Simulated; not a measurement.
# Cl2: the cost of one run

Program: an electronic-structure code, PAW, plane waves. These are calculated values, not measurements.

## Step 1: Starting point

2 atoms (2 Cl); a = 11.000 Å, b = 11.500 Å, c = 12.000 Å, α = 90.00°, β = 90.00°, γ = 90.00°.

The runs, in order: (2) PBEsol relaxation at the Γ point alone, on 1 × NVIDIA GB300 with 8 threads of Arm Neoverse-V2; (3) PBEsol single point at the Γ point alone, on 1 × NVIDIA GB300 with 8 threads of Arm Neoverse-V2; (4) HSE06 single point at the Γ point alone, on 1 × NVIDIA GB300 with 8 threads of Arm Neoverse-V2; (5) r²SCAN single point at the Γ point alone, on 1 × NVIDIA GB300 with 8 threads of Arm Neoverse-V2.

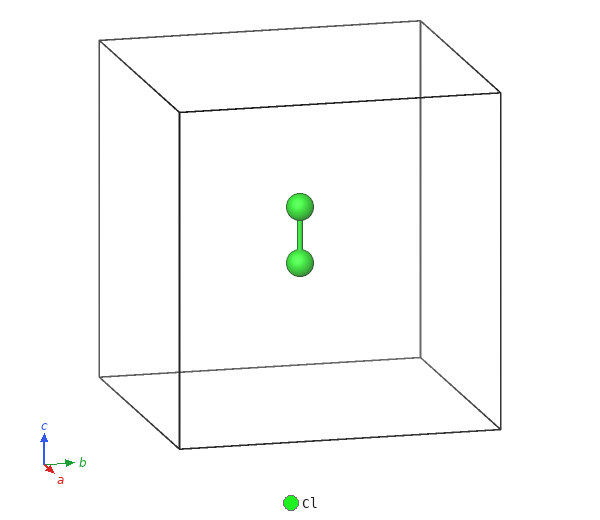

The starting cell, seen slightly off an axis (chlorine green). Atoms on faces are repeated.

Structure file:

```cif
data_structure
_symmetry_space_group_name_H-M 'P 1'
_symmetry_Int_Tables_number 1
_cell_length_a 11.0000
_cell_length_b 11.5000
_cell_length_c 12.0000
_cell_angle_alpha 90.000
_cell_angle_beta 90.000
_cell_angle_gamma 90.000
_cell_volume 1518.00
loop_
_atom_site_label
_atom_site_type_symbol
_atom_site_fract_x
_atom_site_fract_y
_atom_site_fract_z
_atom_site_occupancy
Cl1 Cl 0.50000 0.50000 0.41667 1
Cl2 Cl 0.50000 0.50000 0.58333 1
```

## Step 2: PBEsol relaxation in the fixed cell

Input file in.yaml:

```yaml
crystal:
  lattice:
    - [11.000000, 0.000000, 0.000000]
    - [0.000000, 11.500000, 0.000000]
    - [0.000000, 0.000000, 12.000000]
  atoms:
    - { symbol: Cl, position: [0.500000, 0.500000, 0.416667] }
    - { symbol: Cl, position: [0.500000, 0.500000, 0.583333] }
kpoints:
  mp_grid: { grid: [1, 1, 1] }
hamiltonian:
  xc: pbesol
scf:
  occupations: { method: fermi_dirac, width: 0.01 }
relax:
  f_tol: 0.01
  max_steps: 80
  escape_saddle: false
  adjacent_minimum: "off"
output:
  forces: true
  eigenvalues: true
  populations: true
```

What time and memory should one allow on 1 × NVIDIA GB300 with 8 threads of Arm Neoverse-V2, shared host?

About 2.6 s, with a peak of 1.6 GiB on the host.
